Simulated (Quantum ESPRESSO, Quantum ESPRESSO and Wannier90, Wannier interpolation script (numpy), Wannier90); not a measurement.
**1T TiS2 monolayer: spin Hall conductivity from Wannier functions**

Aim: the intrinsic spin Hall conductivity of 1T TiS2 monolayer and its change with filling.

Main program and level: Quantum ESPRESSO and Wannier90; PBE, plane waves, spinors with spin–orbit coupling; Wannier interpolation.

### 1. The starting structure

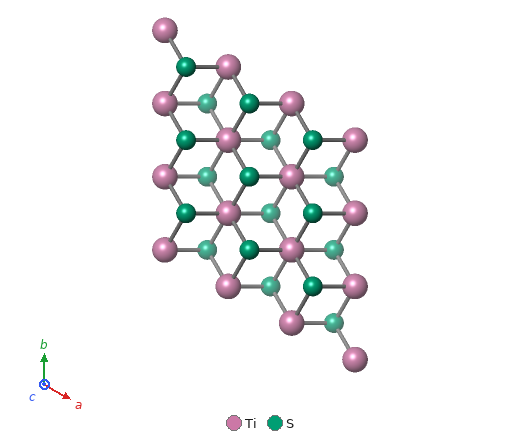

The cell as given, from above (titanium pink, sulfur teal). 3×3×1 cells are drawn. Some periodic images of atoms are drawn too.

The cell holds 3 atoms: 1 Ti and 2 S. Cell: a = 3.636 Å, b = 3.636 Å, c = 16.060 Å, α = 90.0°, β = 90.0°, γ = 120.0°. own sheet built from covalent radii, 13 A of vacuum; start for a relaxation. Vacuum lies along c.

 

### 2. Coarse relaxation

The built sheet is only a guess, so atoms and in-plane cell are relaxed first, cheaply: no spin–orbit coupling and a coarse mesh. The height of the cell is held.

relax.in

```
&control
  calculation = 'vc-relax', prefix = 'w', outdir = './tmp', pseudo_dir = './pseudo', forc_conv_thr = 2e-03, etot_conv_thr = 1e-5, nstep = 45
/
&system
  ibrav = 0, nat = 3, ntyp = 2
  ecutwfc = 76
  occupations = 'smearing', smearing = 'fd', degauss = 0.003675
/
&electrons
  conv_thr = 1e-09, mixing_beta = 0.4, electron_maxstep = 100
/
&ions
/
&cell
  cell_dofree = '2Dxy', press_conv_thr = 2.0
/
CELL_PARAMETERS angstrom
 3.6358000000 0.0000000000 0.0000000000
 -1.8179000000 3.1486950000 0.0000000000
 0.0000000000 0.0000000000 16.0600000000
ATOMIC_SPECIES
 Ti 1.0 Ti.upf
 S 1.0 S.upf
ATOMIC_POSITIONS crystal
 Ti 0.0000000000 0.0000000000 0.5000000000
 S 0.3333333300 0.6666666700 0.5952099700
 S 0.6666666700 0.3333333300 0.4047900300
K_POINTS automatic
 5 5 1 0 0 0
```

Command:

```console
$ OMP_NUM_THREADS=1 mpirun -n 4 pw.x -nk 4 -in relax.in > relax.out
```

What it wrote:

```text
[excerpt: banner, timings and solver notes left out]
Program PWSCF v.7.5 starts
     bravais-lattice index     =            0
     lattice parameter (alat)  =       6.8707  a.u.
     unit-cell volume          =    1240.7170 (a.u.)^3
     number of atoms/cell      =            3
     number of atomic types    =            2
     number of electrons       =        24.00
     number of Kohn-Sham states=           16
[...]
Called by electrons:
     Called by c_bands:
     Called by *egterg:
     Called by h_psi:
                                        0.00s GPU  (    1293 calls)
     General routines
     Parallel routines
=------------------------------------------------------------------------------=
   JOB DONE.
=------------------------------------------------------------------------------=
=------------------------------------------------------------------------------=
   JOB DONE.
=------------------------------------------------------------------------------=
[key lines of the parts left out:]
!    total energy              =    -163.14054400 Ry
the Fermi energy is    -0.9543 ev
convergence has been achieved in  17 iterations
```

Run time: 1.8 min. Hardware: 4 MPI ranks of Arm Neoverse V2, shared host.

Over 12 geometries the lattice constant goes from 3.636 to 3.418 Å and the thickness between the outer atoms from 3.06 to 2.84 Å; the total force ends at 2.0e-4 eV/Å.

### 3. Relaxation

A finer mesh and a tighter force limit finish the relaxation; a new start also renews the basis for the changed cell.

relax.in

```
&control
  calculation = 'vc-relax', prefix = 'w', outdir = './tmp', pseudo_dir = './pseudo', forc_conv_thr = 4e-04, etot_conv_thr = 1e-5, nstep = 45
/
&system
  ibrav = 0, nat = 3, ntyp = 2
  ecutwfc = 76
  occupations = 'smearing', smearing = 'fd', degauss = 0.003675
/
&electrons
  conv_thr = 1e-09, mixing_beta = 0.4, electron_maxstep = 100
/
&ions
/
&cell
  cell_dofree = '2Dxy', press_conv_thr = 0.5
/
CELL_PARAMETERS angstrom
 3.4175839313 0.0000000000 0.0000000000
 -1.7087919656 2.9597145040 0.0000000000
 0.0000000000 0.0000000000 16.0600000000
ATOMIC_SPECIES
 Ti 1.0 Ti.upf
 S 1.0 S.upf
ATOMIC_POSITIONS crystal
 Ti -0.0000000000 -0.0000000000 0.5000000000
 S 0.3333333333 0.6666666667 0.5884313340
 S 0.6666666667 0.3333333333 0.4115686660
K_POINTS automatic
 8 8 1 0 0 0
```

What it wrote:

```text
[excerpt: banner, timings and solver notes left out]
[banner, memory and clock lines left out]
     bravais-lattice index     =            0
     lattice parameter (alat)  =       6.4583  a.u.
     unit-cell volume          =    1096.2539 (a.u.)^3
     number of atoms/cell      =            3
     number of atomic types    =            2
     number of electrons       =        24.00
     number of Kohn-Sham states=           16
[...]
total   stress  (Ry/bohr**3)                   (kbar)     P=        0.06
   0.00000077  -0.00000000   0.00000000            0.11       -0.00        0.00
  -0.00000000   0.00000077   0.00000000           -0.00        0.11        0.00
   0.00000000   0.00000000  -0.00000036            0.00        0.00       -0.05
     XML data file, charge density, pseudopotentials, collected wavefunctions
                                        0.00s GPU  (    1172 calls)
                                        0.00s GPU  (    1172 calls)
[key lines of the parts left out:]
!    total energy              =    -163.14426968 Ry
the Fermi energy is    -0.9441 ev
convergence has been achieved in  15 iterations
```

It took 78 s on 4 MPI ranks.

Over 8 geometries the lattice constant goes from 3.418 to 3.410 Å and the thickness between the outer atoms from 2.84 to 2.84 Å; the total force ends at 0.0073 eV/Å.

### 4. Self-consistent run

Without spin–orbit coupling the spin Hall conductivity of a non-magnetic crystal vanishes, so the run uses two-component states. It also sets the energy scale for the windows of the Wannier step.

scf.in

```
&control
  calculation = 'scf', prefix = 'w', outdir = './tmp', pseudo_dir = './pseudo'
/
&system
  ibrav = 0, nat = 3, ntyp = 2
  ecutwfc = 71
  occupations = 'smearing', smearing = 'fd', degauss = 0.003675
  nbnd = 39
  noncolin = .true., lspinorb = .true.
/
&electrons
  conv_thr = 1e-09, mixing_beta = 0.4, mixing_mode = 'plain', electron_maxstep = 100
/
CELL_PARAMETERS angstrom
 3.40993726 0.00000000 0.00000000
 -1.70496863 2.95309230 0.00000000
 0.00000000 0.00000000 16.06000000
ATOMIC_SPECIES
 Ti 1.0 Ti.upf
 S 1.0 S.upf
ATOMIC_POSITIONS crystal
 Ti -0.00000000 -0.00000000 0.50000000
 S 0.33333333 0.66666667 0.58854955
 S 0.66666667 0.33333333 0.41145045
K_POINTS automatic
 7 7 1 0 0 0
```

Command:

```console
$ OMP_NUM_THREADS=1 mpirun -n 4 pw.x -nk 4 -in scf.in > scf.out
```

What it wrote:

```text
[excerpt: banner, timings and solver notes left out]
[banner, memory and clock lines left out]
     bravais-lattice index     =            0
     lattice parameter (alat)  =       6.4438  a.u.
     unit-cell volume          =    1091.3538 (a.u.)^3
     number of atoms/cell      =            3
     number of atomic types    =            2
     number of electrons       =        24.00
     number of Kohn-Sham states=           39
     kinetic-energy cutoff     =      71.0000  Ry
     charge density cutoff     =     284.0000  Ry
     scf convergence threshold =      1.0E-09
     mixing beta               =       0.4000
     number of iterations used =            8  plain     mixing
     Exchange-correlation= PBE
                           (   1   4   3   4   0   0   0)
     Non magnetic calculation with spin-orbit
     celldm(1)=   6.443848  celldm(2)=   0.000000  celldm(3)=   0.000000
     celldm(4)=   0.000000  celldm(5)=   0.000000  celldm(6)=   0.000000
     crystal axes: (cart. coord. in units of alat)
               a(1) = (   1.000000   0.000000   0.000000 )
               a(2) = (  -0.500000   0.866025   0.000000 )
               a(3) = (   0.000000   0.000000   4.709764 )
     reciprocal axes: (cart. coord. in units 2 pi/alat)
               b(1) = (  1.000000  0.577350 -0.000000 )
               b(2) = (  0.000000  1.154701  0.000000 )
               b(3) = (  0.000000 -0.000000  0.212325 )
     PseudoPot. # 1 for Ti read from file:
     ./pseudo/Ti.upf
     Pseudo is Norm-conserving + core correction, Zval = 12.0
     Generated using ONCVPSP code by D. R. Hamann
     PseudoPot. # 2 for S  read from file:
     ./pseudo/S.upf
     Pseudo is Norm-conserving + core correction, Zval =  6.0
     Generated using ONCVPSP code by D. R. Hamann
     atomic species   valence    mass     pseudopotential
     Ti               12.00     1.00000     Ti( 1.00)
     S                 6.00     1.00000     S ( 1.00)
     12 Sym. Ops., with inversion, found
   Cartesian axes
     site n.     atom                  positions (alat units)
         1        Ti     tau(   1) = (   0.0000000   0.0000000   2.3548820  )
         2        S      tau(   2) = (  -0.0000000   0.5773503   2.7719295  )
         3        S      tau(   3) = (   0.5000000   0.2886751   1.9378345  )
     number of k points=     8  Fermi-Dirac smearing, width (Ry)=  0.0037
                       cart. coord. in units 2pi/alat
        k(    1) = (   0.0000000   0.0000000   0.0000000), wk =   0.0204082
[... cut ...]
   -13.6769 -13.6769 -13.0314 -13.0314  -5.0571  -5.0571  -4.6825  -4.6825
    -4.1625  -4.1625  -3.5636  -3.5636  -2.2577  -2.2577  -2.1485  -2.1485
    -0.6473  -0.6473   0.5532   0.5532   0.8146   0.8146   2.1162   2.1162
     2.4744   2.4744   5.4604   5.4605   5.8148   5.8149   6.5664
          k = 0.0000 0.4949 0.0000 ( 11043 PWs)   bands (ev):
   -58.6354 -58.6354 -35.3362 -35.3362 -34.7065 -34.7065 -34.6448 -34.6448
   -13.1184 -13.1184 -12.8664 -12.8664  -5.9797  -5.9797  -4.9885  -4.9885
    -3.8522  -3.8522  -3.6495  -3.6495  -2.8086  -2.8086  -2.3487  -2.3487
    -0.8538  -0.8538   0.5452   0.5452   0.9189   0.9189   2.6217   2.6217
     2.9092   2.9092   5.2694   5.2694   5.8156   5.8156   6.9859
          k = 0.1429 0.2474 0.0000 ( 11033 PWs)   bands (ev):
   -58.6409 -58.6409 -35.3145 -35.3145 -34.6691 -34.6691 -34.6440 -34.6440
   -13.8515 -13.8515 -13.0812 -13.0812  -4.8225  -4.8225  -4.7791  -4.7791
    -3.9030  -3.9030  -3.3082  -3.3082  -2.6810  -2.6810  -1.9047  -1.9047
    -0.1950  -0.1950   0.2940   0.2940   0.8135   0.8135   2.0144   2.0144
     2.1895   2.1895   5.3101   5.3101   5.5965   5.5965   6.7496
          k = 0.1429 0.4124 0.0000 ( 11029 PWs)   bands (ev):
   -58.6363 -58.6363 -35.3316 -35.3316 -34.6961 -34.6961 -34.6500 -34.6500
   -13.2498 -13.2498 -12.9167 -12.9167  -5.3681  -5.3681  -4.9576  -4.9576
    -3.9679  -3.9679  -3.7335  -3.7335  -3.1572  -3.1572  -2.5136  -2.5136
    -0.2427  -0.2427   0.4969   0.4969   0.8341   0.8341   1.9740   1.9740
     2.7667   2.7667   5.9642   5.9642   6.5658   6.5658   7.0120
          k = 0.1429 0.5774 0.0000 ( 11002 PWs)   bands (ev):
   -58.6343 -58.6343 -35.3396 -35.3396 -34.7089 -34.7089 -34.6514 -34.6514
   -12.9567 -12.9567 -12.8155 -12.8155  -5.9357  -5.9357  -5.0228  -5.0228
    -3.8218  -3.8218  -3.7447  -3.7447  -3.1837  -3.1837  -2.9335  -2.9335
    -0.3281  -0.3281   0.5884   0.5884   0.8186   0.8186   2.2150   2.2150
     2.9079   2.9079   6.0429   6.0429   6.1161   6.1161   7.6826
          k = 0.2857 0.4949 0.0000 ( 10991 PWs)   bands (ev):
   -58.6338 -58.6338 -35.3404 -35.3404 -34.7062 -34.7062 -34.6590 -34.6590
   -12.8644 -12.8644 -12.8203 -12.8203  -5.3689  -5.3689  -5.1328  -5.1328
    -4.4763  -4.4763  -3.6910  -3.6910  -3.4613  -3.4613  -3.0992  -3.0992
     0.1377   0.1377   0.5855   0.5855   0.7015   0.7015   1.9760   1.9760
     2.6493   2.6493   6.6876   6.6876   6.8129   6.8129   7.3923
     the Fermi energy is    -0.9370 ev
!    total energy              =    -163.12846116 Ry
     estimated scf accuracy    <          8.2E-11 Ry
     smearing contrib. (-TS)   =      -0.00060247 Ry
     internal energy E=F+TS    =    -163.12785869 Ry
     The total energy is F=E-TS. E is the sum of the following terms:
     one-electron contribution =    -632.35397963 Ry
     hartree contribution      =     316.33922120 Ry
     xc contribution           =     -30.09994911 Ry
     ewald contribution        =     182.98684884 Ry
     convergence has been achieved in  12 iterations
     XML data file, charge density, pseudopotentials, collected wavefunctions
                                        0.00s GPU  (     107 calls)
                                        0.00s GPU  (     107 calls)
```

Run time: 36 s. Hardware: 4 MPI ranks.

Numbers from this step:

- Fermi energy: -0.937 eV

The run, held to time reversal, converged; its Fermi energy lies at -0.94 eV on this program's zero.

### 5. States along a path

A path that lies mostly off the mesh serves as the test of the interpolation.

bands.in

```
&control
  calculation = 'bands', prefix = 'w', outdir = './tmp', pseudo_dir = './pseudo', verbosity = 'low'
/
&system
  ibrav = 0, nat = 3, ntyp = 2
  ecutwfc = 71
  occupations = 'smearing', smearing = 'fd', degauss = 0.003675
  nbnd = 39
  noncolin = .true., lspinorb = .true.
/
&electrons
  conv_thr = 1e-09, mixing_beta = 0.4, mixing_mode = 'plain', electron_maxstep = 100, diago_full_acc = .true.
/
CELL_PARAMETERS angstrom
 3.40993726 0.00000000 0.00000000
 -1.70496863 2.95309230 0.00000000
 0.00000000 0.00000000 16.06000000
ATOMIC_SPECIES
 Ti 1.0 Ti.upf
 S 1.0 S.upf
ATOMIC_POSITIONS crystal
 Ti -0.00000000 -0.00000000 0.50000000
 S 0.33333333 0.66666667 0.58854955
 S 0.66666667 0.33333333 0.41145045
K_POINTS crystal_b
4
 0.00000000 0.00000000 0.00000000 10
 0.50000000 -0.00000000 0.00000000 10
 0.33333333 0.33333333 0.00000000 10
 0.00000000 0.00000000 0.00000000 10
```

Command:

```console
$ OMP_NUM_THREADS=1 mpirun -n 4 pw.x -nk 4 -in bands.in > bands.out
```

What it wrote:

```text
[excerpt: banner, timings and solver notes left out]
[banner, memory and clock lines left out]
     bravais-lattice index     =            0
     lattice parameter (alat)  =       6.4438  a.u.
     unit-cell volume          =    1091.3538 (a.u.)^3
     number of atoms/cell      =            3
     number of atomic types    =            2
     number of electrons       =        24.00
     number of Kohn-Sham states=           39
     kinetic-energy cutoff     =      71.0000  Ry
     charge density cutoff     =     284.0000  Ry
     Exchange-correlation= PBE
[...]
2.6296   2.6296   4.2914   4.2914   4.7080   4.7080   5.6605
          k = 0.0000 0.0000 0.0000 ( 11067 PWs)   bands (ev):
   -58.6469 -58.6469 -35.2943 -35.2943 -34.6512 -34.6512 -34.6167 -34.6167
   -14.4942 -14.4942 -13.2770 -13.2770  -5.5374  -5.5374  -3.7249  -3.7249
    -3.6999  -3.6999  -2.3727  -2.3727  -0.9769  -0.9769  -0.9029  -0.9029
    -0.5014  -0.5014  -0.4998  -0.4998   0.1306   0.1306   2.6525   2.6525
     2.6795   2.6795   4.2179   4.2179   4.6481   4.6481   5.4418
     XML data file, pseudopotentials, collected wavefunctions
                                        0.00s GPU  (     534 calls)
                                        0.00s GPU  (     534 calls)
```

Elapsed: 2 min, on 4 MPI ranks; 7.9 min of CPU time.

### 6. States on the Wannier mesh

This interface needs every point of a uniform mesh, without symmetry, and many empty states for the outer window.

nscf.in

```
&control
  calculation = 'nscf', prefix = 'w', outdir = './tmp', pseudo_dir = './pseudo', verbosity = 'low'
/
&system
  ibrav = 0, nat = 3, ntyp = 2
  ecutwfc = 71
  occupations = 'smearing', smearing = 'fd', degauss = 0.003675
  nbnd = 102
  noncolin = .true., lspinorb = .true.
  nosym = .true., noinv = .true.
/
&electrons
  conv_thr = 1e-09, mixing_beta = 0.4, mixing_mode = 'plain', electron_maxstep = 100, diago_full_acc = .true.
/
CELL_PARAMETERS angstrom
 3.40993726 0.00000000 0.00000000
 -1.70496863 2.95309230 0.00000000
 0.00000000 0.00000000 16.06000000
ATOMIC_SPECIES
 Ti 1.0 Ti.upf
 S 1.0 S.upf
ATOMIC_POSITIONS crystal
 Ti -0.00000000 -0.00000000 0.50000000
 S 0.33333333 0.66666667 0.58854955
 S 0.66666667 0.33333333 0.41145045
K_POINTS crystal
25
 0.0000000000 0.0000000000 0.0000000000 0.04000000
 0.0000000000 0.2000000000 0.0000000000 0.04000000
 0.0000000000 0.4000000000 0.0000000000 0.04000000
 ... (the rest of the uniform mesh)
```

Command:

```console
$ OMP_NUM_THREADS=1 mpirun -n 4 pw.x -nk 4 -in nscf.in > nscf.out
```

What it wrote:

```text
[excerpt: banner, timings and solver notes left out]
[banner, memory and clock lines left out]
     bravais-lattice index     =            0
     lattice parameter (alat)  =       6.4438  a.u.
     unit-cell volume          =    1091.3538 (a.u.)^3
     number of atoms/cell      =            3
     number of atomic types    =            2
     number of electrons       =        24.00
     number of Kohn-Sham states=          102
     kinetic-energy cutoff     =      71.0000  Ry
     charge density cutoff     =     284.0000  Ry
[...]
13.7679  13.7679  13.9221  13.9221  14.2020  14.2020  14.5458  14.5458
    14.8532  14.8532  14.9480  14.9480  15.2960  15.2960  15.6536  15.6536
    16.8521  16.8521  17.0996  17.0996  18.0730  18.0730  18.5025  18.5025
    18.5948  18.5948  18.6608  18.6608  19.5912  19.5912  19.9816  19.9816
    20.1419  20.1419  21.3752  21.3752  21.6618  21.6618
     the Fermi energy is    -0.9181 ev
     (compare with:    -0.9370 eV, computed in scf)
     XML data file, pseudopotentials, collected wavefunctions
                                        0.00s GPU  (     510 calls)
                                        0.00s GPU  (     510 calls)
```

It took 6.5 min on 4 MPI ranks; 26 min of CPU time.

### 7. The interface to Wannier90

Overlaps between neighbouring points give spreads and the position operator; the spin matrices serve the spin current.

pw2wan.in

```
&inputpp
  outdir = './tmp', prefix = 'w', seedname = 'w'
  write_mmn = .true., write_amn = .true., write_spn = .true., spn_formatted = .true.
/
```

Command:

```console
$ OMP_NUM_THREADS=1 mpirun -n 4 pw2wannier90.x -in pw2wan.in > pw2wannier90.out
```

What it wrote:

```text
[excerpt: banner, timings and solver notes left out]
[banner, memory and clock lines left out]
     Reading nscf_save data
     ./tmp/w.save/
     IMPORTANT: XC functional enforced from input :
     Exchange-correlation= PBE
                           (   1   4   3   4   0   0   0)
     Any further DFT definition will be discarded
     Please, verify this is what you really want
     Reading collected, re-writing distributed wavefunctions
      Spin CASE ( non-collinear )
  Wannier mode is: standalone
  -----------------
  *** Reading nnkp
  -----------------
[...]
0.000000    0.000000    2.354882  2  1  1    1.000000
[... cut ...]
  *** Compute  A projections
  Number of local k points =       25
  AMN calculated
  ---------------
  *** Compute  M
  ---------------
  Number of local k points =       25
  MMN calculated
  ------------------
  *** Compute  Spin
  ------------------
  Number of local k points =       25
  SPIN calculated
  *** Orbital terms are not computed
  *** SHC terms are not computed
  ----------------
  *** Write bands
  ----------------
  *** Plot info is not printed
  *** Parity info is not printed
  ------------
  *** Stop pp
  ------------
     Internal routines:
     Internal routines:
```

It took 45 s on 4 MPI ranks; 3 min of CPU time.

(Continued in part 2 of 2.)

[Logs and program files are shortened in this print: banners, set-up blocks, solver, clock and traceback lines can be left out without a mark of their own.]

[Logs are printed without paths, hosts, clocks, repeated set-up lines and the standing remarks that a program may print on its own settings, such as how far it seeks lower states.]

[Hosts, paths, dates, database ids (printed as entryN), source tags and the programs' standing remarks are cut or masked in the printed files.]

[Where a cell is said to come from a database of computed structures, the database is the Materials Project.]

[Lattice constants of own cells that a recipe calls measured were typed without a cited source.]
